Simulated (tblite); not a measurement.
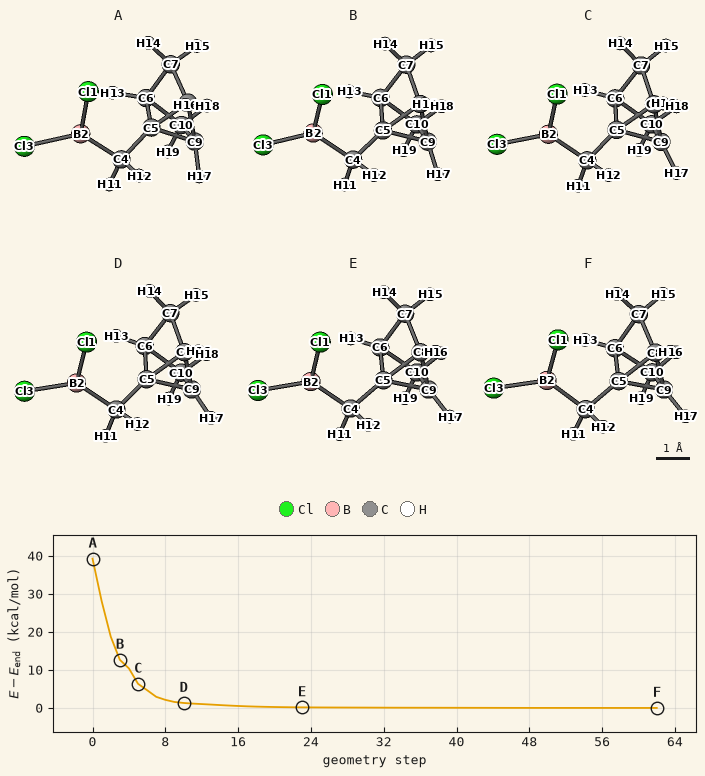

Frames of a relaxation of C₇H₉BCl₂, marked on the history of the run. A ball-and-stick model, seen from a free direction.

All numbers below come from tblite 0.8.0, GFN2-xTB geometry optimisation, gas phase. 

Q: What happens along the run?

A: The energy falls by 39.3 kcal/mol in 62 geometry steps. The largest move after the best rigid fit is that of H17, 0.56 Å. By element the largest moves are H 0.56 Å, Cl 0.22 Å, C 0.20 Å, B 0.12 Å. Near-neighbour distances that change, for instance: B2–Cl3 1.861 → 1.718 Å, Cl1–B2 1.843 → 1.716 Å, C5–C6 1.471 → 1.560 Å, C8–C9 1.581 → 1.525 Å. Bond angles that change, for instance: C5–C8–H16 107.0° → 128.5°, C5–C9–H17 108.3° → 128.7°, C4–C5–C9 120.6° → 133.2°. From step 0 to 3: C5 moves most (0.15 Å), energy −26.6 kcal/mol. From step 3 to 5: H atoms move most (0.12 Å), energy −6.32 kcal/mol. From step 5 to 10: H atoms move most (0.17 Å), energy −5.04 kcal/mol. From step 10 to 23: H12 moves most (0.14 Å), energy −1.15 kcal/mol. From step 23 to 62: Cl1 moves most (0.13 Å), energy −0.16 kcal/mol.

Timing: the GFN2-xTB geometry optimisation behind this (19 atoms in its input) took 1.1 s on one thread of Arm Neoverse N1, with a peak memory of 0.18 GiB. The host was shared, so the time is rough.
